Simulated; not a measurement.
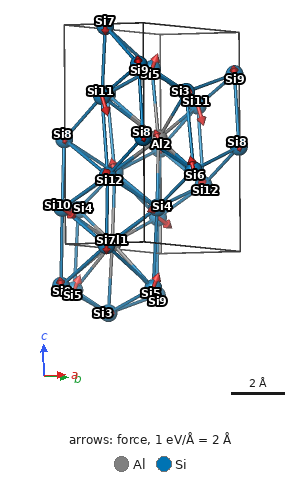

Starting geometry of a crystal of AlSi₅ (a generated structure, set up in P1) (coarse preliminary run) with the computed forces as red arrows. A ball-and-stick model of the cell of the calculation, seen from a free direction.

Level of theory: DFT PBE, scalar-relativistic, plane waves, PAW. (plane-wave cutoff 420 eV; k-point mesh 4 × 4 × 2; occupations gaussian; smearing width 0.1 eV; no spin polarisation; cell and atoms relaxed; force threshold 0.04 eV/Å; at most 70 steps)

Question: What follows when this structure is relaxed?

Answer: It isn't relaxed: the largest force vector, on Si11, is 0.44 eV/Å. The final displacements follow the starting forces only in part (cosine between the two patterns 0.53). Over 12 accepted moves (13 points after the start) the energy falls by 1.686 eV per cell of the calculation. Largest force component: 0.39 eV/Å at the start, 0.028 eV/Å at the end. The pressure goes from 0.96 to 0.01 GPa. The SCF was repeated once at an unchanged geometry on a basis and grid sized afresh for the cell, which shifted the energy by 4.1 meV per cell of the calculation at most. The largest move relative to the cell is that of Si11, 1.07 Å roughly along [1 0 −2]. By element the largest moves are Si 1.07 Å, Al 0.91 Å. The volume changes by +4.8 %, with a 4.637 → 4.788 Å (+3.3 %), b 4.739 → 4.980 Å (+5.1 %), c 8.274 → 7.972 Å (−3.7 %), α 93.5° → 90.0°, β 90.5° → 90.0°, γ 90.2° → 90.0°. Some distances before and after: Si5–Si11 2.639 → 4.055 Å, Si5–Si11 (another image) 2.681 → 4.057 Å, Si4–Si7 2.711 → 3.975 Å, Al2–Si12 2.838 → 4.000 Å. Among the angles between lasting bonds that change: Si4–Al2–Si11 122.2° → 78.2°, Si5–Al2–Si11 60.0° → 101.8°, Si5–Si7–Si11 61.0° → 101.7°. The space group (tolerance 0.01 Å) goes from P1 (No. 1) to Pmma (No. 51).

Limits of the set-up: the k-point mesh may be coarse for a cell with partly filled bands.

Time and hardware: the PBE cell relaxation behind this (12 atoms in its input) took 2.3 min (wall time) on one thread of Arm Neoverse V2, with a peak memory of 0.4 GiB. Command: `dft run input.yaml --threads 1 --pin off --max-ram 2048MiB --backend cpu --events-out ev --progress --plain --runs-dir out`. The host was shared with other jobs. The program was a development build.
